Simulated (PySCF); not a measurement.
## NMR shielding calculation of C$_{2}$H$_{10}$Ge$_{2}$

System: C$_{2}$H$_{10}$Ge$_{2}$.
Method: GIAO PBE0/pcSseg-1 NMR shielding, non-relativistic, gas phase (PySCF 2.14.0).

The geometry comes from this level: GFN2-xTB, MD frame at 800 fs, 400 K. It belongs to a series of runs on one base structure; here: MD frame at 800 fs, 400 K. Figures and captions count atoms from 1; the log counts them from 0 in places.

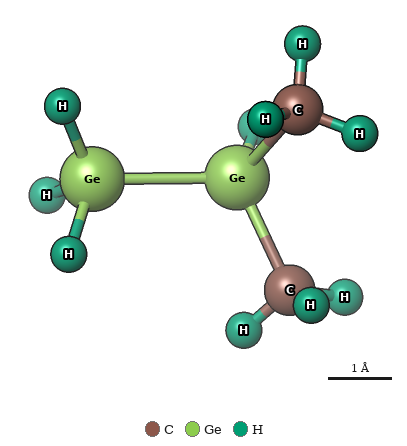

Fig. 1: The structure as given in the input (ball-and-stick view, seen at a tilt). Sticks mark near contacts. Bond lengths as drawn: C–Ge 2.01 to 2.08 Å, C–H 1.03 to 1.12 Å, Ge–Ge 2.36 Å and Ge–H 1.43 to 1.55 Å.

Input file
```
{"job": {"kind": "nmr", "xc": "PBE0", "basis": "pcSseg-1", "pop": false}, "charge": 0, "multiplicity": 1}
C     -1.072200    -1.404000    -0.354400
Ge     0.113500     0.293700    -0.115000
C     -0.692100     1.118300     1.536900
Ge     2.385400    -0.283000     0.154800
H     -1.150600    -1.658900    -1.428300
H     -2.062200    -1.157400    -0.012100
H     -0.663200    -2.172700     0.252700
H     -0.086200     0.885300    -1.397600
H     -1.143900     0.463200     2.213200
H     -1.487300     1.863400     1.270300
H      0.099700     1.618300     1.963800
H      2.712700    -1.694400    -0.400900
H      2.703200    -0.427400     1.624500
H      3.268400     0.851900    -0.231700
```

The first line tells a small driver script what to run in PySCF; the rest is the geometry in Å.

Run on 1 CPU thread, shared host.

Command:
```bash
OMP_NUM_THREADS=1 python <driver script> task.json out
```

What the program printed
```
coarse grid: 49912 points
cycle   1  E = -4235.0222197290  dE = -1.322e+00  |g| = 1.231e+00  |ddm| = 3.371e+00
cycle   2  E = -4234.9509159976  dE =  7.130e-02  |g| = 1.272e+00  |ddm| = 1.235e+00
cycle   3  E = -4235.1340797021  dE = -1.832e-01  |g| = 1.385e-01  |ddm| = 8.494e-01
cycle   4  E = -4235.1380793185  dE = -4.000e-03  |g| = 4.042e-02  |ddm| = 1.553e-01
cycle   5  E = -4235.1384849210  dE = -4.056e-04  |g| = 6.274e-03  |ddm| = 3.647e-02
cycle   6  E = -4235.1384920327  dE = -7.112e-06  |g| = 1.751e-03  |ddm| = 7.466e-03
final grid: 102216 points
cycle   7  E = -4235.1385210243  dE =  8.445e-08  |g| = 1.999e-03  |ddm| = 4.018e-03
cycle   8  E = -4235.1385205471  dE =  4.772e-07  |g| = 2.567e-03  |ddm| = 4.002e-03
cycle   9  E = -4235.1385219808  dE = -1.434e-06  |g| = 1.887e-04  |ddm| = 2.096e-03
cycle  10  E = -4235.1385219880  dE = -7.214e-09  |g| = 1.877e-05  |ddm| = 1.858e-04
cycle  11  E = -4235.1385219881  dE = -6.730e-11  |g| = 3.770e-06  |ddm| = 1.531e-05
```

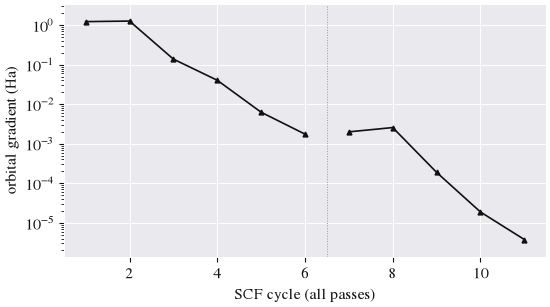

Fig. 2: Convergence of the self-consistent field: orbital gradient against the SCF cycle. The dotted line marks the change from a coarse to the final integration grid. The first 6 cycles use a coarse grid, the final grid takes over at cycle 7, and the field converges after 11 cycles in all.

```
converged SCF energy = -4235.1385219881

GIAO shielding tensors (ppm)
atom      isotropic    diamagn.    paramagn.     s11        s22        s33       span
  0 C      185.718     250.618     -64.900    168.251    189.206    199.697     31.446
  1 Ge    1509.249    2757.220   -1247.971   1420.241   1475.522   1631.985    211.744
  2 C      192.852     250.379     -57.527    183.615    190.867    204.074     20.459
  3 Ge    1676.073    2756.559   -1080.486   1609.225   1662.039   1756.954    147.729
  4 H       30.759      30.028       0.731     25.398     27.473     39.407     14.010
  5 H       31.843      31.689       0.154     26.060     30.011     39.458     13.398
  6 H       31.568      31.767      -0.199     25.960     30.205     38.540     12.579
  7 H       28.445      32.356      -3.910     21.250     22.403     41.682     20.432
  8 H       32.479      32.254       0.225     27.196     30.002     40.240     13.045
  9 H       30.476      29.089       1.386     24.949     26.944     39.535     14.586
 10 H       32.779      31.993       0.786     25.373     31.567     41.397     16.024
 11 H       27.562      27.980      -0.418     20.751     22.766     39.167     18.416
 12 H       28.500      29.522      -1.022     21.651     23.650     40.200     18.549
 13 H       28.336      29.073      -0.737     21.179     22.655     41.175     19.997
```

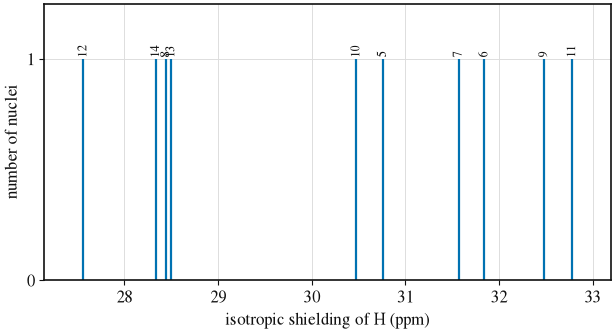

Fig. 3: Isotropic shieldings of the hydrogen nuclei in this fixed geometry, labelled by atom number; shielding grows to the right, so chemical shift grows to the left. The least shielded is H12 (27.6 ppm), the most shielded H11 (32.8 ppm).

Results in brief

- outcome: converged
- total energy: −4235.138522 hartree
- HOMO: −7.80 eV
- LUMO: 0.06 eV
- dipole moment: 0.67 D
- isotropic shielding, C: 185.7 to 192.9 ppm
- isotropic shielding, Ge: 1509.2 to 1676.1 ppm
- isotropic shielding, H: 27.6 to 32.8 ppm
- wall time: 59 s
- peak memory: 0.89 GiB

Notes

Spin–orbit coupling is left out, which matters for the heavy atoms.

Hardware: one thread of Intel Xeon at 2.5 GHz. The machine was shared with other jobs.
